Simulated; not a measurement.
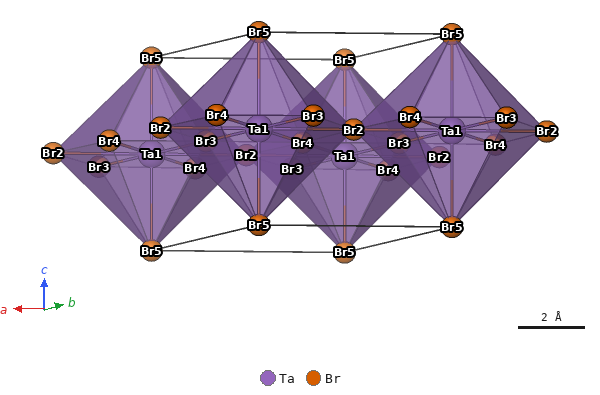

Fig. 1: The input geometry of the first run (polyhedral view of the cell of the calculation, seen at an oblique angle; polyhedra are completed across the faces of the cell; atoms are numbered from 1 in the order of the input).

# Two runs on TaBr4

System: TaBr4 (5 atoms in the cell).
Method of the first run: DFT PBE, scalar-relativistic, plane waves, PAW, spin-polarised.

The structure was made by a generator, so it may or may not be a known phase. Text and figures count atoms from 1; the logs count them from 0 in places.

## Input file, the first run
```yaml
crystal:
  lattice:
    - [5.91966241, 0.0, 0.0]
    - [-2.9598312, 5.12657803, 0.0]
    - [0.0, 0.0, 5.97378395]
  atoms:
    - { symbol: Ta, position: [0.0, 0.0, 0.5], spin: 1.0 }
    - { symbol: Br, position: [0.50904026, 0.0, 0.5] }
    - { symbol: Br, position: [0.0, 0.50904026, 0.5] }
    - { symbol: Br, position: [0.49095974, 0.49095974, 0.5] }
    - { symbol: Br, position: [0.0, 0.0, 0.0] }
basis:
  ecutwfc: 420
kpoints:
  mp_grid: { grid: [3, 3, 4] }
hamiltonian:
  xc: pbe
scf:
  occupations: { method: gaussian, width: 0.1 }
  lower_state_search: "off"
output:
  forces: true
  stress: true
  eigenvalues: true
  populations: true
magnetization:
  spin_polarized: true
```

Command:
```bash
dft run input.yaml --threads 1 --pin off --max-ram 2560MiB --backend cpu --events-out ev --progress --plain --runs-dir out
```

Hardware: 1 thread of Arm Neoverse V1, 24 GiB of memory available, shared host.

## Output, shortened to warnings, some set-up lines, iterations and results (the first run)
```
Basis set: ecut = 420 eV, 3499 PW (Γ), exchange–correlation on 80×80×80 points (8 copies of the dense FFT grid, shifted against one another)
Symmetry: 12 space group operations
k-points: 9 of 36 (time reversal used)
Initial density: superposition of atomic densities (chi_scale 0.1, normalization cell, long waves kept (reshape's long-wave potential 0.01 eV rms))
[...]
SCF iter   1: F=—  HF=-21064.282444 eV  |F-HF|=—  |Δ(HF+E_count)|=         —  Δρ=2.41e-2 (↑2.41e-2 ↓1.97e-2)  dr2=7.69e0  dr2_m=1.49e-1  M=1.909 μB ∫|m|=1.928 μB  β_m=1.00  …
SCF iter   2: F=—  HF=-21063.632167 eV  |F-HF|=—  |Δ(HF+E_count)|=   6.50e-1  Δρ=1.42e-2 (↑1.42e-2 ↓8.33e-3)  dr2=1.19e0  dr2_m=1.09e-1  M=2.678 μB ∫|m|=2.735 μB  β_m=1.00  …
SCF iter   3: F=—  HF=-21063.700908 eV  |F-HF|=—  |Δ(HF+E_count)|=   6.87e-2  Δρ=1.50e-2 (↑1.50e-2 ↓6.95e-3)  dr2=1.40e0  dr2_m=9.90e-2  M=1.796 μB ∫|m|=2.091 μB  β_m=0.30  …
SCF iter   4: F=—  HF=-21063.658167 eV  |F-HF|=—  |Δ(HF+E_count)|=   4.27e-2  Δρ=6.24e-3 (↑6.24e-3 ↓4.70e-3)  dr2=4.04e-1  dr2_m=1.34e-2  M=2.719 μB ∫|m|=2.853 μB  β_m=1.00  …
SCF iter   5: F=—  HF=-21063.654221 eV  |F-HF|=—  |Δ(HF+E_count)|=   3.95e-3  Δρ=7.90e-3 (↑7.90e-3 ↓1.94e-3)  dr2=2.41e-1  dr2_m=3.15e-2  M=2.405 μB ∫|m|=2.630 μB  β_m=0.30  …
[... 10 lines ...]
SCF iter  16: F=—  HF=-21063.658473 eV  |F-HF|=—  |Δ(HF+E_count)|=   5.11e-6  Δρ=5.93e-6 (↑5.93e-6 ↓4.83e-6)  dr2=3.37e-8  dr2_m=3.02e-8  M=2.776 μB ∫|m|=2.956 μB  β_m=0.30  …
SCF iter  17: F=-21063.658473 eV  HF=-21063.658473 eV  |F-HF|=8.49e-9  |Δ(HF+E_count)|=   6.04e-7  Δρ=3.36e-6 (↑3.36e-6 ↓2.56e-6)  dr2=5.91e-9  dr2_m=1.35e-8  M=2.776 μB …
SCF iter  18: F=-21063.658473 eV  HF=-21063.658473 eV  |F-HF|=1.79e-9  |Δ(HF+E_count)|=   1.25e-8  Δρ=1.80e-6 (↑1.80e-6 ↓9.89e-7)  dr2=5.25e-9  dr2_m=2.95e-9  M=2.776 μB …
SCF iter  19: F=-21063.658473 eV  HF=-21063.658473 eV  |F-HF|=6.91e-10  |Δ(HF+E_count)|=   2.35e-9  Δρ=5.49e-7 (↑5.49e-7 ↓2.09e-7)  dr2=9.88e-10  dr2_m=2.04e-10  M=2.776 μB …
SCF 1 converged in 19 iterations: F = -21063.658473 eV  dr2 = 9.88e-10
SCF converged after 19 iterations
Magnetization: 2.7762 μB (21.8881 up, 19.1119 down)
Absolute magnetization: 2.9428 μB (∫|ρ↑−ρ↓|, with the PAW one-centre terms)
Spin contamination: 0.0387 ħ² per cell (⟨S²⟩ above its minimum at these occupations)
Per-site moments (μB) at R_I (Å): [(1.5883754674617532, 1.1988553161818596), (0.18207591272504112, 1.1988553161818596), (0.18207591272504084, 1.1988553161818596), (0.18207591272504098, 1.1988553161818596), (-0.05085459230314485, 1.2320929396875)]
Free energy (F): -21063.658473 eV
Harris-Foulkes:  -21063.658473 eV  (|F-HF|=6.91e-10)
Internal energy: -21063.635289 eV  (E = F + TS)
E sigma→0 (E₀):  -21063.646881 eV
Entropy (-TS):   -0.023183 eV (-4.637 meV/atom)
Fermi energy:    3.324659 eV
--- Per-component energies (eV) ---
  E_band       = -413.338525
  E_kinetic    = 890.647642
  E_local      = -2695.387541  (includes V_loc(G=0)·N_el)
  E_nonlocal   = 294.387339
  E_hartree    = 932.288469
  E_xc         = -1269.020783
  E_vxc        = -608.916615  (∫ρ·V_xc dr)
  E_paw        = -17383.029186  (= ΣΔE_a)
  E_vpaw       = -158.645694  (= ΣTr[D̂ρ^β])
  E_aug_tail   = 0.000137  (compensation charges beyond the density's cutoff)
  E_ewald      = -1833.521365
  E_smearing   = -0.023183  (= −TS)
  E_closure    = -0.000000  (closes the sum)
  Σ components = -21063.658473   (vs F -21063.658473, Δ=0.00e0)
--- Forces (eV/Å), atoms counted from 1 ---
  atom   1  Ta     0.00000000    -0.00000000     0.00000000
  atom   2  Br     0.36846660    -0.00000000     0.00000000
  atom   3  Br    -0.18423330     0.31910144     0.00000000
  atom   4  Br    -0.18423330    -0.31910144     0.00000000
  atom   5  Br    -0.00000000    -0.00000000     0.00000000
  max |Σ_I F_I| component: 2.73e-17 eV/Å
--- Stress (GPa, compression-positive) ---
        0.673995      -0.000000       0.000000
       -0.000000       0.673995       0.000000
        0.000000       0.000000      -6.973618
  P = ⅓ Tr σ = -1.8752 GPa (-18.752 kbar)
--- Löwdin populations: 5 sites ---
  site symbol       q [e]    m [muB]
     0     Ta     12.1982     2.2129
     1     Br      7.0942     0.1920
     2     Br      7.0942     0.1920
     3     Br      7.0942     0.1920
     4     Br      7.3082    -0.0733
  spilling = 0.005148 (of n_electrons = 41.000000)
```

The input of the second run differs as follows (lines with − go, lines with + come):
```diff
-    - { symbol: Ta, position: [0.0, 0.0, 0.5], spin: 1.0 }
+    - { symbol: Ta, position: [0.0, 0.0, 0.5] }
-  populations: true
-magnetization:
-  spin_polarized: true
```

Predict how the results change.

With the same functional and potentials, the second run lies 79.1 meV per atom higher. The pressure goes from −1.88 to −2.06 GPa. The largest force goes from 0.368 to 1.031 eV/Å. The SCF takes 10 iterations against 19. On the same kind of shared host the second run took about 0.3 times as long. The two runs start from different initial densities, which also moves the count.

## Output, shortened to warnings, some set-up lines, iterations and results (the second run)
```
Basis set: ecut = 420 eV, 3499 PW (Γ), exchange–correlation on 80×80×80 points (8 copies of the dense FFT grid, shifted against one another)
Symmetry: 12 space group operations
k-points: 9 of 36 (time reversal used)
Initial density: superposition of atomic densities (neutral atoms: chi_scale 0, normalization atom), corrected by the library's trained network
[...]
SCF iter   1: F=—  HF=-21063.321535 eV  |F-HF|=—  |Δ(HF+E_count)|=         —  Δρ=1.75e-2  dr2=1.24e0  ethr=1.77e-3  ⟨swp⟩=6.7  Hψ=1162  notcnv=0
SCF iter   2: F=—  HF=-21063.320424 eV  |F-HF|=—  |Δ(HF+E_count)|=   1.11e-3  Δρ=1.58e-2  dr2=6.13e-1  ethr=1.77e-3  ⟨swp⟩=1.9  Hψ=333  notcnv=0
SCF iter   3: F=—  HF=-21063.262086 eV  |F-HF|=—  |Δ(HF+E_count)|=   5.83e-2  Δρ=1.81e-3  dr2=4.78e-3  ethr=1.49e-3  ⟨swp⟩=1.8  Hψ=255  notcnv=0
SCF iter   4: F=—  HF=-21063.262736 eV  |F-HF|=—  |Δ(HF+E_count)|=   6.50e-4  Δρ=8.86e-4  dr2=1.77e-3  ethr=1.17e-5  ⟨swp⟩=2.1  Hψ=373  notcnv=0
SCF iter   5: F=—  HF=-21063.263082 eV  |F-HF|=—  |Δ(HF+E_count)|=   3.45e-4  Δρ=3.34e-4  dr2=1.80e-4  ethr=4.31e-6  ⟨swp⟩=1.1  Hψ=253  notcnv=0
SCF iter   6: F=—  HF=-21063.263146 eV  |F-HF|=—  |Δ(HF+E_count)|=   6.42e-5  Δρ=7.16e-5  dr2=8.99e-6  ethr=4.39e-7  ⟨swp⟩=2.6  Hψ=379  notcnv=0
SCF iter   7: F=—  HF=-21063.263177 eV  |F-HF|=—  |Δ(HF+E_count)|=   3.16e-5  Δρ=4.80e-5  dr2=7.63e-6  ethr=2.19e-8  ⟨swp⟩=2.0  Hψ=355  notcnv=0
SCF iter   8: F=—  HF=-21063.263178 eV  |F-HF|=—  |Δ(HF+E_count)|=   5.32e-7  Δρ=1.13e-5  dr2=2.26e-7  ethr=1.86e-8  ⟨swp⟩=1.0  Hψ=234  notcnv=0
SCF iter   9: F=—  HF=-21063.263178 eV  |F-HF|=—  |Δ(HF+E_count)|=   1.16e-7  Δρ=7.57e-6  dr2=2.23e-7  ethr=2.44e-10  ⟨swp⟩=5.6  Hψ=967  notcnv=0
SCF iter  10: F=-21063.263178 eV  HF=-21063.263178 eV  |F-HF|=1.32e-9  |Δ(HF+E_count)|=   1.25e-8  Δρ=1.26e-6  dr2=3.64e-9  ethr=2.44e-10  ⟨swp⟩=3.0  Hψ=828  notcnv=0
SCF 1 converged in 10 iterations: F = -21063.263178 eV  dr2 = 3.64e-9
SCF converged after 10 iterations
Free energy (F): -21063.263178 eV
Harris-Foulkes:  -21063.263178 eV  (|F-HF|=1.32e-9)
Internal energy: -21063.202232 eV  (E = F + TS)
E sigma→0 (E₀):  -21063.232705 eV
Entropy (-TS):   -0.060946 eV (-12.189 meV/atom)
Fermi energy:    3.469630 eV
--- Per-component energies (eV) ---
  E_band       = -414.887998
  E_kinetic    = 888.320656
  E_local      = -2691.378719  (includes V_loc(G=0)·N_el)
  E_nonlocal   = 294.225335
  E_hartree    = 929.732779
  E_xc         = -1267.928135
  E_vxc        = -607.433817  (∫ρ·V_xc dr)
  E_paw        = -17382.652918  (= ΣΔE_a)
  E_vpaw       = -158.085889  (= ΣTr[D̂ρ^β])
  E_aug_tail   = 0.000136  (compensation charges beyond the density's cutoff)
  E_ewald      = -1833.521365
  E_smearing   = -0.060946  (= −TS)
  E_closure    = -0.000000  (closes the sum)
  Σ components = -21063.263178   (vs F -21063.263178, Δ=0.00e0)
--- Forces (eV/Å), atoms counted from 1 ---
  atom   1  Ta    -0.00000000     0.00000000     0.00000000
  atom   2  Br     1.03126678    -0.00000000     0.00000000
  atom   3  Br    -0.51563339     0.89310323     0.00000000
  atom   4  Br    -0.51563339    -0.89310323     0.00000000
  atom   5  Br     0.00000000     0.00000000     0.00000000
  max |Σ_I F_I| component: 2.22e-16 eV/Å
--- Stress (GPa, compression-positive) ---
        0.423864      -0.000000       0.000000
       -0.000000       0.423864       0.000000
        0.000000       0.000000      -7.038610
  P = ⅓ Tr σ = -2.0636 GPa (-20.636 kbar)
```

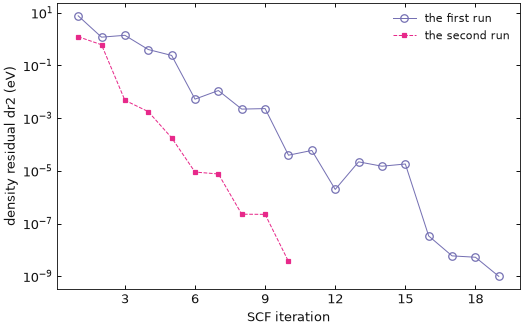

Fig. 2: Convergence of the two runs: density residual dr2 against the SCF iteration. The first run takes 19 iterations in all, and the second run takes 10.

## The two runs side by side

| quantity | the first run | the second run |
| --- | --- | --- |
| outcome | converged | converged |
| free energy per atom (eV) | −4212.7317 | −4212.6526 |
| energy per atom, smearing taken to zero (eV) | −4212.7294 | −4212.6465 |
| gap on the mesh (eV) | 0.00 | 0.00 |
| net moment of the cell (μB) | 2.78 | – |
| absolute moment of the cell (μB) | 2.94 | – |
| pressure (GPa) | −1.88 | −2.06 |
| largest force (eV/Å) | 0.368 | 1.031 |
| SCF iterations | 19 | 10 |
| irreducible k-points | 9 | 9 |
| plane waves at Γ | 3499 | 3499 |
| wall time (shared host) | 16 s | 4.8 s |

For both runs: Spin–orbit coupling is left out, which matters for Ta. For the second run: The cell holds an odd number of electrons but the run has no spin polarisation, so it comes out as a metal.
